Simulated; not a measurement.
TaSiH4ClF4: geometry relaxation (part 1 of 2)

TaSiH4ClF4, computed with RKS PBE/def2-SVP.

The input holds or restrains some coordinates. It belongs to a series of runs on one base structure; here: pulled along the bonds that form and break, towards end B. Figures and captions count atoms from 1; the log counts them from 0 in places.

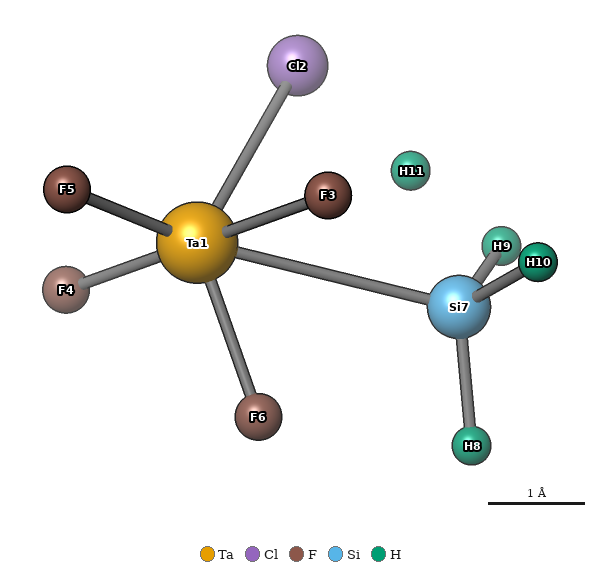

The structure as given in the input (ball-and-stick view, seen at a tilt; atoms are numbered from 1 in the order of the input). Sticks mark near contacts. Bond lengths as drawn: Cl–Ta 2.82 Å, F–Ta 1.93 Å, H–Si 1.46 Å and Si–Ta 2.86 Å.

### Summary

| quantity | value |
| --- | --- |
| outcome | converged under the restraints of the input |
| total energy | −32858.3425 eV |
| mean-field energy | −32858.3425 eV |
| largest force (length of the vector) at the end, held atoms and coordinates included | 0.966 eV/Å |
| hardware | 4 threads of Arm Neoverse V2, 24 GiB of memory available, shared host |
| wall time | 41 s (CPU time 2.5 min) |
| peak memory | 0.22 GiB |

### Input file
```yaml
crystal:
  periodic: [false, false, false]
  atoms:
    - { symbol: Ta, position_ang: [0.0, 0.0, 0.0] }
    - { symbol: Cl, position_ang: [2.82, 0.0, 0.0] }
    - { symbol: F, position_ang: [0.0, 0.0, 1.93] }
    - { symbol: F, position_ang: [0.0, 0.0, -1.93] }
    - { symbol: F, position_ang: [-0.965, 1.6714, 0.0] }
    - { symbol: F, position_ang: [-0.965, -1.6714, 0.0] }
    - { symbol: Si, position_ang: [0.9018, -2.2972, 1.4454] }
    - { symbol: H, position_ang: [0.0835, -3.4515, 1.0858] }
    - { symbol: H, position_ang: [2.2969, -2.5672, 1.1102] }
    - { symbol: H, position_ang: [0.7861, -2.0472, 2.8792] }
    - { symbol: H, position_ang: [2.261, -1.3294, 0.8365] }
basis:
  gaussian: { orbitals: def2-SVP }
hamiltonian:
  xc: pbe
relax:
  f_tol: 0.15
  max_steps: 25
  restrain:
    - { distance: [0, 6], at: 2.56, k: 30.0 }
    - { distance: [10, 1], at: 1.37, k: 30.0 }
    - { distance: [0, 1], at: 3.67, k: 30.0 }
    - { distance: [10, 6], at: 2.66, k: 30.0 }
```

Launch command:
```bash
dft run input.yaml --threads 4 --pin off --max-ram 5120MiB --backend cpu --events-out ev --progress --plain --runs-dir out
```

### The program's output
```
The last accepted step is kept in [file] (removed where the run ends without a failure and the disk answers)
Engine: dft, aarch64-unknown-linux-gnu
Functional definition: PBE
  parameter kappa = 0.804
  parameter beta = 0.06672455060314922
  exchange = pbe_x(kappa = kappa, mu = beta*pi^2/3)
  correlation = pbe_c(beta = beta)
1519 factors; their error is unknown
mean field evaluation 1: about -32845.3961 eV, gradient 7.2e1 eV
mean field evaluation 2: about -32624.2689 eV, gradient 3.3e2 eV
mean field evaluation 4: about -32851.5300 eV, gradient 4.5e1 eV
mean field evaluation 8: about -32855.5081 eV, gradient 4.2e-1 eV
mean field evaluation 16: about -32855.4053 eV, gradient 2.3e-3 eV
mean field -32855.40529350 eV, -1207.4138743427 hartree, gradient 4.5e-5 eV, S^2 0.000000; 2 other end points of the search recorded, 0 dependent functions left out
the calculation of the forces begins
reference -32855.40535734 eV, -1207.4138766886 hartree; 42, 42 occupied and 102, 102 virtual orbitals, 1519 factors
relax step   1: F+E_penalty+E_count = -32855.40529350 eV  Δ(F+E_penalty+E_count) = +0.000e0 eV  max|allowed force component| = 2.758e0 eV/Å  E_restraint = 25.22926758 eV  max|allowed force component, restraints' pulls added| = 2.354e1 eV/Å  Δτ_max = 0.0000 Å  (59 SCF iters, accepted)
  distance Ta 0 - Si 6 = 2.8600 Å
  distance H 10 - Cl 1 = 1.6672 Å
  distance Ta 0 - Cl 1 = 2.8200 Å
  distance H 10 - Si 6 = 1.7762 Å
these checks for a lower state are left out or cut short: starts, cluster_reference, orbital_swaps, neighbouring_geometries, increment
1519 factors; their error is unknown
mean field evaluation 32: about -32855.1841 eV, gradient 3.3e0 eV
mean field -32855.37549404 eV, -1207.4127792326 hartree, gradient 1.9e-5 eV, S^2 0.000000; 0 other end points of the search recorded, 0 dependent functions left out
[... from here on the field's lines of each further geometry are left out, up to the last ...]
relax step   2: F+E_penalty+E_count = -32855.37549404 eV  Δ(F+E_penalty+E_count) = +2.980e-2 eV  max|allowed force component| = 2.589e0 eV/Å  E_restraint = 11.50169588 eV  max|allowed force component, restraints' pulls added| = 1.599e1 eV/Å  Δτ_max = 0.1948 Å  (42 SCF iters, accepted)
relax step   3: F+E_penalty+E_count = -32855.33532510 eV  Δ(F+E_penalty+E_count) = +4.017e-2 eV  max|allowed force component| = 4.206e0 eV/Å  E_restraint = 3.75643799 eV  max|allowed force component, restraints' pulls added| = 8.936e0 eV/Å  Δτ_max = 0.1947 Å  (46 SCF iters, accepted)
relax step   4: F+E_penalty+E_count = -32855.83802402 eV  Δ(F+E_penalty+E_count) = -5.027e-1 eV  max|allowed force component| = 4.090e0 eV/Å  E_restraint = 0.62893680 eV  max|allowed force component, restraints' pulls added| = 3.203e0 eV/Å  Δτ_max = 0.1946 Å  (40 SCF iters, accepted)
relax step   5: F+E_penalty+E_count = -32856.58735472 eV  Δ(F+E_penalty+E_count) = -7.493e-1 eV  max|allowed force component| = 2.806e0 eV/Å  E_restraint = 0.11519103 eV  max|allowed force component, restraints' pulls added| = 1.361e0 eV/Å  Δτ_max = 0.1946 Å  (38 SCF iters, accepted)
relax step   6: F+E_penalty+E_count = -32857.07436590 eV  Δ(F+E_penalty+E_count) = -4.870e-1 eV  max|allowed force component| = 1.556e0 eV/Å  E_restraint = 0.05250896 eV  max|allowed force component, restraints' pulls added| = 6.973e-1 eV/Å  Δτ_max = 0.1950 Å  (37 SCF iters, accepted)
relax step   7: F+E_penalty+E_count = -32857.41692574 eV  Δ(F+E_penalty+E_count) = -3.426e-1 eV  max|allowed force component| = 9.612e-1 eV/Å  E_restraint = 0.04505855 eV  max|allowed force component, restraints' pulls added| = 6.040e-1 eV/Å  Δτ_max = 0.1950 Å  (37 SCF iters, accepted)
relax step   8: F+E_penalty+E_count = -32857.67789437 eV  Δ(F+E_penalty+E_count) = -2.610e-1 eV  max|allowed force component| = 9.540e-1 eV/Å  E_restraint = 0.03735098 eV  max|allowed force component, restraints' pulls added| = 5.329e-1 eV/Å  Δτ_max = 0.1949 Å  (37 SCF iters, accepted)
relax step   9: F+E_penalty+E_count = -32857.89456851 eV  Δ(F+E_penalty+E_count) = -2.167e-1 eV  max|allowed force component| = 1.276e0 eV/Å  E_restraint = 0.02884050 eV  max|allowed force component, restraints' pulls added| = 6.074e-1 eV/Å  Δτ_max = 0.1965 Å  (37 SCF iters, accepted)
relax step  10: F+E_penalty+E_count = -32858.07357846 eV  Δ(F+E_penalty+E_count) = -1.790e-1 eV  max|allowed force component| = 1.121e0 eV/Å  E_restraint = 0.02231415 eV  max|allowed force component, restraints' pulls added| = 5.403e-1 eV/Å  Δτ_max = 0.1997 Å  (37 SCF iters, accepted)
relax step  11: F+E_penalty+E_count = -32858.18538591 eV  Δ(F+E_penalty+E_count) = -1.118e-1 eV  max|allowed force component| = 1.172e0 eV/Å  E_restraint = 0.01924505 eV  max|allowed force component, restraints' pulls added| = 6.124e-1 eV/Å  Δτ_max = 0.2000 Å  (37 SCF iters, accepted)
relax step  12: F+E_penalty+E_count = -32858.26950696 eV  Δ(F+E_penalty+E_count) = -8.412e-2 eV  max|allowed force component| = 1.168e0 eV/Å  E_restraint = 0.01294874 eV  max|allowed force component, restraints' pulls added| = 6.245e-1 eV/Å  Δτ_max = 0.1925 Å  (36 SCF iters, accepted)
relax step  13: F+E_penalty+E_count = -32858.32357261 eV  Δ(F+E_penalty+E_count) = -5.407e-2 eV  max|allowed force component| = 9.407e-1 eV/Å  E_restraint = 0.02056342 eV  max|allowed force component, restraints' pulls added| = 2.021e-1 eV/Å  Δτ_max = 0.1992 Å  (36 SCF iters, accepted)
relax step  14: F+E_penalty+E_count = -32858.31406155 eV  Δ(F+E_penalty+E_count) = +9.511e-3 eV  max|allowed force component| = 1.407e0 eV/Å  E_restraint = 0.01205156 eV  max|allowed force component, restraints' pulls added| = 1.237e0 eV/Å  Δτ_max = 0.1683 Å  (38 SCF iters, rejected (line search))
the calculation of the forces begins
reference -32858.34251802 eV, -1207.5218153526 hartree; 42, 42 occupied and 102, 102 virtual orbitals, 1519 factors
relax step  15: F+E_penalty+E_count = -32858.34245298 eV  Δ(F+E_penalty+E_count) = -1.888e-2 eV  max|allowed force component| = 9.304e-1 eV/Å  E_restraint = 0.02274306 eV  max|allowed force component, restraints' pulls added| = 1.130e-1 eV/Å  Δτ_max = 0.0841 Å  (31 SCF iters, accepted)
  distance Ta 0 - Si 6 = 2.5868 Å
  distance H 10 - Cl 1 = 1.3419 Å
  distance Ta 0 - Cl 1 = 3.6707 Å
  distance H 10 - Si 6 = 2.6627 Å
1519 factors; their error is unknown
mean field evaluation 160: about -32858.3425 eV, gradient 1.9e-3 eV
```

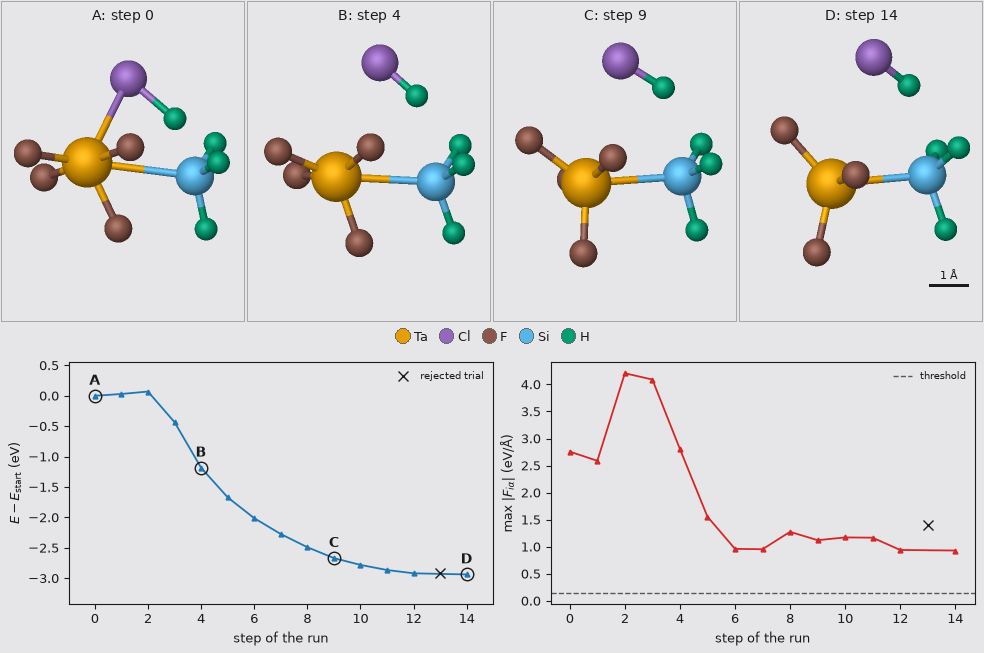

Frames of the restrained relaxation (ball-and-stick view, seen at a tilt) above the curves, on which the letters mark them (the first geometry is step 0 here and step 1 in the log).

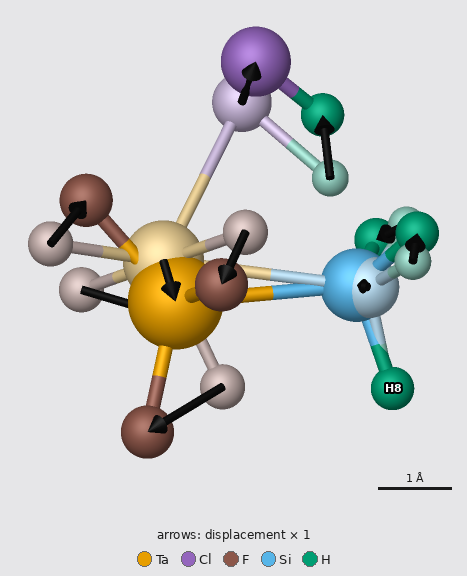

Start (faint) and end (solid) with the displacements as black arrows, at true length (ball-and-stick view, seen at a tilt). The two geometries are laid on each other by the best rigid fit. After 14 geometry steps the energy has fallen by 2.937 eV. The largest force component goes from 2.8 to 0.93 eV/Å. The line search rejected the trial step at point 13 (counted from 0) and went back. The atom that moves furthest after the best rigid fit is F6 (1.41 Å). By element the largest moves are F 1.41 Å, H 1.01 Å, Cl 0.83 Å, Ta 0.65 Å, Si 0.20 Å. Among the contacts that change: Ta1–Cl2 2.820 → 3.671 Å, Cl2–H11 1.667 → 1.342 Å, Ta1–Si7 2.860 → 2.587 Å, Ta1–F6 1.930 → 1.869 Å. Bonds break: Ta1–Cl2 (2.82 → 3.67 Å). Among the angles that change: F6–Ta1–Si7 57.5° → 108.8°, F4–Ta1–Si7 120.4° → 83.5°, F3–Ta1–Si7 59.6° → 83.0°. (Atoms are counted from 1 in the order of the input.)

```
mean field -32858.34245298 eV, -1207.5218129626 hartree, gradient 9.4e-6 eV, S^2 0.000000; 1 other end points of the search recorded, 0 dependent functions left out
the calculation of the forces begins
reference -32858.34251802 eV, -1207.5218153526 hartree; 42, 42 occupied and 102, 102 virtual orbitals, 1519 factors
Total energy: -32858.34251802 eV, -1207.5218153526 hartree
Atom 0 at    -0.522156    -0.363083     0.206577 Å, force    -0.560600     0.682079    -0.391076 eV/Å
Atom 1 at     3.038453     0.428400     0.618442 Å, force     0.049164    -0.912447    -0.038507 eV/Å
Atom 2 at    -0.945871     0.017196     2.015762 Å, force     0.016560    -0.038859     0.010024 eV/Å
Atom 3 at     0.180856    -1.042040    -1.420931 Å, force     0.013887    -0.013585     0.020438 eV/Å
Atom 4 at    -0.003067     1.407908    -0.138469 Å, force     0.042355    -0.067262     0.017198 eV/Å
Atom 5 at    -2.223761    -1.060119    -0.128461 Å, force     0.050072    -0.023606     0.012432 eV/Å
Atom 6 at     0.942566    -2.210743     1.270580 Å, force     0.444154    -0.614963     0.377065 eV/Å
Atom 7 at     0.075303    -3.453209     1.219747 Å, force     0.005196     0.049649     0.006231 eV/Å
Atom 8 at     2.195218    -2.542308     0.481933 Å, force    -0.029841     0.004875     0.010007 eV/Å
Atom 9 at     1.339377    -1.968058     2.702831 Å, force    -0.000834     0.003695    -0.053974 eV/Å
Atom 10 at     3.142384    -0.906444     0.529089 Å, force    -0.030113     0.930424     0.030164 eV/Å
Dipole moment:     0.153015    -0.188161     0.011542 e Å
```

### Trajectory as extended XYZ (Å, eV, eV/Å), 15 frames, from step=1 to step=15
```
11
Properties=species:S:1:pos:R:3:forces:R:3 step=1 energy=-32855.40529
Ta    0.0000    0.0000    0.0000    1.3369  -2.7578  -0.1281
Cl    2.8200    0.0000    0.0000   -1.1226   0.3588  -0.0146
F     0.0000    0.0000    1.9300   -0.9453   1.8193   0.0886
F     0.0000    0.0000   -1.9300    0.3608  -0.1318   0.9731
F    -0.9650    1.6714    0.0000    0.4732  -0.5565   0.5255
F    -0.9650   -1.6714    0.0000   -1.2975   1.8315  -0.9413
Si    0.9018   -2.2972    1.4454   -0.4104   0.8183  -0.1409
H     0.0835   -3.4515    1.0858    0.0196  -0.7726  -0.4051
H     2.2969   -2.5672    1.1102    2.0157  -1.0480   0.2666
H     0.7861   -2.0472    2.8792    0.2347  -0.0161   0.7055
H     2.2610   -1.3294    0.8365   -0.6653   0.4549  -0.9295
```
